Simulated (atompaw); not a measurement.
## Pseudopotential generation, with input and output: Ho

Holmium (Ho, Z = 67), core [Kr] 4d10 5s2, reference valence 4f11 5p6 5d0 6s1.5 6p0.5, valence charge 19. Computed at this level: PAW (atompaw) potential, LDA (PW92), scalar-relativistic, made with atompaw 4.2.0.5.

Input:
```
Ho 67
LDA-PW scalarrelativistic loggrid 2001 logderivrange -4 5 226
6 6 5 4 0 0
6 0 1.5
6 1 0.5
5 2 0
4 3 11
0 0 0
c
c
c
c
c
v
c
c
c
v
v
c
c
v
v
3
3.00 2.80 2.65 1.70
y
0.8
n
n
y
0.6
n
y
0.4
n
custom polynom vanderbiltortho sinc
4 0 vpsmatchnc
3.00
3.00
2.50
2.15
3.00
3.00
0.85
0.85
```

The lines that ask for output files, and the closing END, are left off the end of the input.

Hardware: 1 CPU thread, shared host.

Run as:
```bash
atompaw < Ho.input > Ho.log
```

Output:
```
 Completed calculations for Ho (AE)

 Exchange-correlation type: LDA, Perdew-Wang correlation

 Radial integration grid is logarithmic
 r0 =   1.0133651E-04 h =   6.7895459E-03   n =      2001 rmax =   8.0000000E+01

 Scalar relativistic calculation

 AEatom converged in  65 iterations
   nz     =  67.00
   delta  =       1.076441664162E-14

 All Electron Orbital energies:
  n  l      occupancy      energy
  1  0      2.0000000E+00 -4.0755868E+03
  2  0      2.0000000E+00 -6.8183309E+02
  3  0      2.0000000E+00 -1.5228581E+02
  4  0      2.0000000E+00 -3.0081586E+01
  5  0      2.0000000E+00 -3.7721968E+00
  6  0      1.5000000E+00 -3.2301332E-01
  2  1      6.0000000E+00 -6.0428555E+02
  3  1      6.0000000E+00 -1.2859125E+02
  4  1      6.0000000E+00 -2.2280147E+01
  5  1      6.0000000E+00 -1.9687809E+00
  6  1      5.0000000E-01 -1.1429716E-01
  3  2      1.0000000E+01 -9.8472188E+01
  4  2      1.0000000E+01 -1.1742950E+01
  5  2      0.0000000E+00 -1.2996295E-01
  4  3      1.1000000E+01 -3.0336319E-01

 Total energy
   Total                    :   -25216.43768361157345

 ---
 Completed calculations for Ho (SC)

 Exchange-correlation type: LDA, Perdew-Wang correlation

 Radial integration grid is logarithmic
 r0 =   1.0133651E-04 h =   6.7895459E-03   n =      2001 rmax =   8.0000000E+01

 Scalar relativistic calculation

 SCatom converged in   4 iterations
   nz     =  67.00
   delta  =       4.090217223619E-15

 Valence Electron Orbital energies:
  n  l      occupancy      energy
   6  0      1.5000000E+00 -3.2301332E-01
   5  1      6.0000000E+00 -1.9687809E+00
   6  1      5.0000000E-01 -1.1429716E-01
   5  2      0.0000000E+00 -1.2996294E-01
   4  3      1.1000000E+01 -3.0336319E-01

 Total energy
   Total                    :   -25216.43768361026378
   Valence                  :     -754.45386383825928

 PAW parameters:
       lmax =            3
         rc =    3.0121183536756688
        irc =         1518
   rc_shape =    2.8143906730021353
    rc_vloc =    2.6655952850162854
    rc_core =    1.7028373407994173
   Vloc: VPS match (norm-conservation) with l= 4;e=   0.0000E+00
   Projector type: polynomial pseudization + Vanderbilt ortho.
   Sinc^2 compensation charge shape zeroed at   2.8144E+00

 Number of basis functions     8
 No.   n  nodes  l      Energy         Cp coeff         Occ
  1    6    5    0   -0.3230133E+00  0.4991298E+02  0.1500000E+01
  2  999    6    0    0.8000000E+00  0.1700296E+01  0.0000000E+00
  3    5    3    1   -0.1968781E+01 -0.1018522E+02  0.6000000E+01
  4    6    4    1   -0.1142972E+00 -0.1009151E+03  0.5000000E+00
  5    5    2    2   -0.1299629E+00 -0.1600402E+01  0.0000000E+00
  6  999    3    2    0.6000000E+00  0.5627603E-04  0.0000000E+00
  7    4    0    3   -0.3033632E+00 -0.8929954E+02  0.1100000E+02
  8  999    1    3    0.4000000E+00 -0.4532816E+03  0.0000000E+00

 Eigenvalues of overlap operator (in the basis of projectors):
    1        5.90876502E-03
    2        2.52263522E-01
    3        1.81694397E+00
    4        2.50853669E+01
    5        2.48786084E+02
    6        4.01245890E+02
    7        5.50835547E+02
    8        4.80277873E+04

 Orbital leakage outside PAW augmentation regions
   orb  is_core?  %out_of_sphere
   1 0    T           0.00
   2 0    T          -0.00
   3 0    T           0.00
   4 0    T           0.00
   5 0    T           0.20
   6 0    F          73.51
   2 1    T          -0.00
   3 1    T           0.00
   4 1    T           0.00
   5 1    F           1.61
   6 1    F          93.28
   3 2    T           0.00
   4 2    T           0.00
   5 2    F          47.11
   4 3    F           0.79

 Summary of PAW energies
   Total valence energy     :   -754.45386307034482
   Smooth energy            :    115.14635295064318
   One center               :   -869.60021602098800
   Smooth kinetic           :    207.34468325042079
   Vloc energy              :    -75.32126171532674
   Smooth exch-corr         :    -21.56890883926047
   One-center xc            :   -502.70220378025618
```

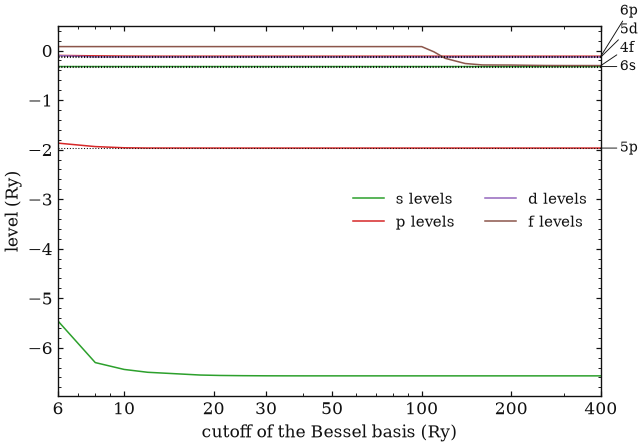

*The pseudo-atom Hamiltonian at the reference potential is diagonalised in spherical Bessel functions (20 bohr box) up to the cutoff. Curves: the lowest levels of each channel that holds a bound state. Dotted lines: the all-electron valence levels.*

- Ghost states: ghost state below the valence levels: s at -89.4 eV. A ghost is a state of the pseudo-atom that lies below a valence level of its channel, or is bound in a channel without one, and matches no all-electron valence level; bound levels above the valence ones can be real empty states. In Ry: s -6.57.
- Onset of the ghost: the lowest s curve lies clearly below the lowest valence level of its channel already at the lowest cutoff, 6 Ry, and ends at -6.57 Ry.
- All-electron valence levels: 6s: -0.32 Ry; 5p: -1.97 Ry; 6p: -0.11 Ry; 5d: -0.13 Ry; 4f: -0.30 Ry.

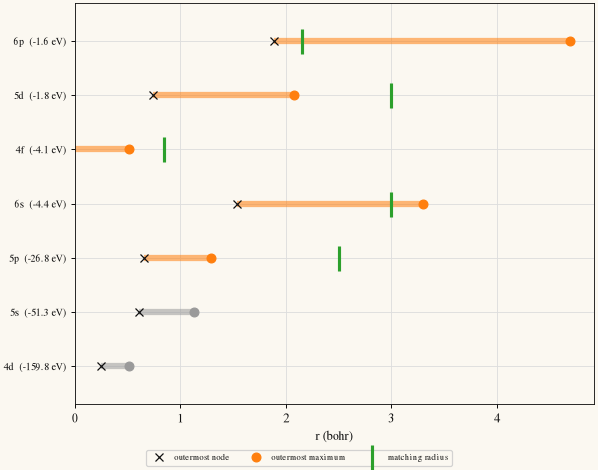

*Outer shells of the all-electron reference atom: each bar runs from the outermost node (or the nucleus) to the outermost maximum of u(r); the tick is the radius chosen for the pseudo-wave. Shells without a tick have no pseudo-wave of their own. Levels, nodes and maxima are from ld1.x, scalar-relativistic.*

- Radii against the shells: 5p: 2.50 bohr, outside the maximum; 6s: 3.00 bohr, between node and maximum; 4f: 0.85 bohr, outside the maximum; 5d: 3.00 bohr, outside the maximum; 6p: 2.15 bohr, between node and maximum.

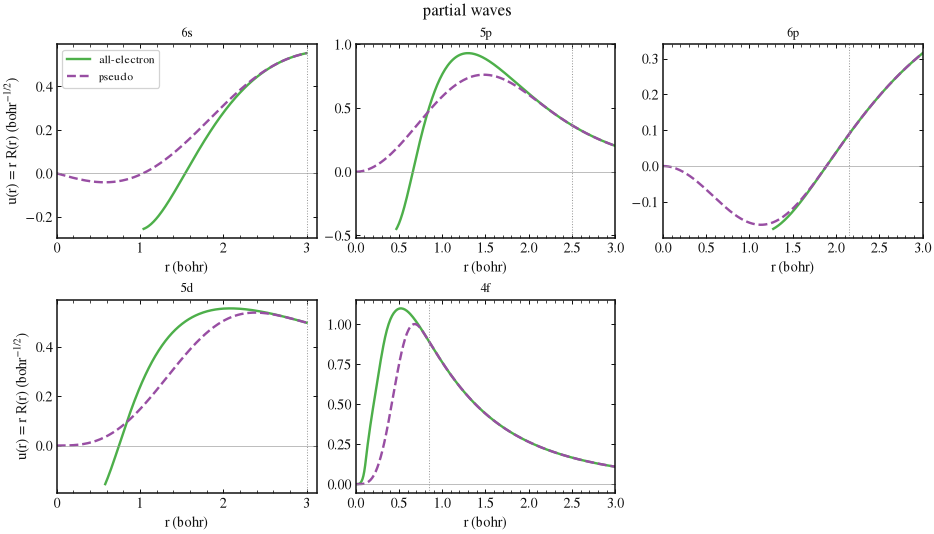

*Pseudo-waves (dashed) against the all-electron radial functions (solid). Dotted lines mark the matching radii. The innermost oscillations of some all-electron curves aren't drawn.*

Pseudo-waves: 6s has a node at about 1.0 bohr; 5p has no node; 6p has a node at about 1.9 bohr; 5d has no node; 4f has no node. A node in 6p is allowed, since a lower shell of the same l is also in the valence. The node in 6s is a flaw: the lowest valence state of a channel should be nodeless.

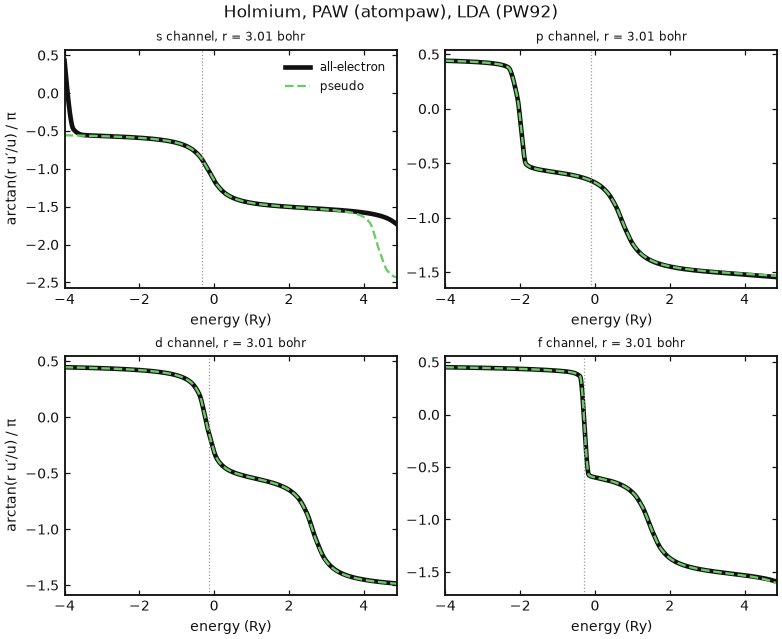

*Unwrapped phase arctan(r u′/u) in units of π against energy, all-electron (solid) and pseudo (dashed); the pseudo phase is matched to the all-electron one at the reference energy. Here u = r R(r). A near-vertical step is a level narrower than the spacing of the points behind the curves. The dotted line marks the reference energy of the channel.*

- Ghost states: Going away from the reference energies, the phases part by more than π/2 in: s at about 4.5 Ry (above its reference energy, pseudo phase lower); s at about -3.9 Ry (below its reference energy, pseudo phase lower, at the 5s core level, which only the all-electron atom has). Such a step is either a state that only one of the two atoms has or an ordinary level shifted in energy. The separate test gives: ghost state below the valence levels: s at -89.4 eV. The bound ghosts lie below the range of the plot.
- Range over which the phases agree within 0.05 rad: s: between about -3.6 and 3.6 Ry; p: over the whole range drawn; d: over the whole range drawn; f: up to about 4.8 Ry.
- First channel to depart above its reference energy: the s channel: its phase error passes 0.05 rad 3.9 Ry above its reference energy, against 5.1 Ry for f.

Results in brief:

- outcome: generated, with a ghost state
- cutoffs needed: 300 Ry and over 300 Ry (the cutoffs, on a coarse ladder, from which the occupation-weighted sum of valence levels, in a spherical-Bessel basis at the reference potential, stays within 10 and 1 mRy of its value at 400 Ry); ghost states and empty shells don't enter this sum
- ghost test: ghost state below the valence levels: s at -89.4 eV (spherical-Bessel basis up to 400 Ry, 20 bohr box)
- lowest eigenvalue of the overlap operator S in a Bessel basis (separate test): 0.19 (s channel)
- overlap eigenvalues printed by atompaw (projector basis): 0.00591, 0.252, 1.82, 25.1, 249, 401, 551, 4.8e+04
- share of each valence orbital outside the PAW sphere: 6s 74 %, 5p 2 %, 6p 93 %, 5d 47 %, 4f 1 %
- range over which the phases arctan(r u′/u) at the test radius agree within 0.05 rad (a looser test near the poles than one of phase shifts): s: between about -3.6 and 3.6 Ry; p: over the whole range computed; d: over the whole range computed; f: up to about 4.8 Ry
- valence energy, all-electron and PAW: −754.4539 and −754.4539 Ry
- wall time: 60 s

Notes:

The potential has a bound ghost state, so it can't be used as it stands.
